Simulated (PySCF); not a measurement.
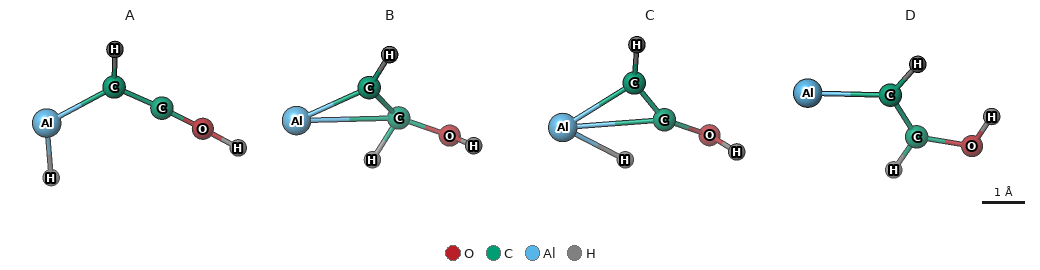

4 geometries from one relaxation of C2H3AlO, in shuffled order. The picture is a ball-and-stick view, seen at a tilt.



The calculation used PySCF 2.14.0, RKS PBE-D4/def2-SVP, density fitting. 

> Put them in the order of the run, from the start to the converged end.

A, C, B, D. They are steps 0, 7, 13, 38, at +4.125 eV, +1.988 eV, +1.448 eV relative to the last. Over 38 geometry steps the energy falls by 4.125 eV. The largest move after the best rigid fit is that of an H atom, 1.52 Å. Largest moves by element: H 1.52 Å, C 1.00 Å, Al 0.96 Å, O 0.52 Å. Near-neighbour distances that change, for instance: C–H 3.308 → 1.109 Å, Al–H 1.582 → 3.027 Å, C–O 1.155 → 1.354 Å, Al–C 1.913 → 1.983 Å. New bonds form, among them: C–H (3.31 → 1.11 Å). Bonds break, among them: Al–H (1.58 → 3.03 Å). Bond angles that change, for instance: C–O–H 166.6° → 107.7°, O–C–C 176.8° → 128.7°.

Run time: the PySCF run behind this (7 atoms in its input) took 3.6 min (wall time) on 2 threads of Arm Neoverse V1. The host was shared with other jobs.
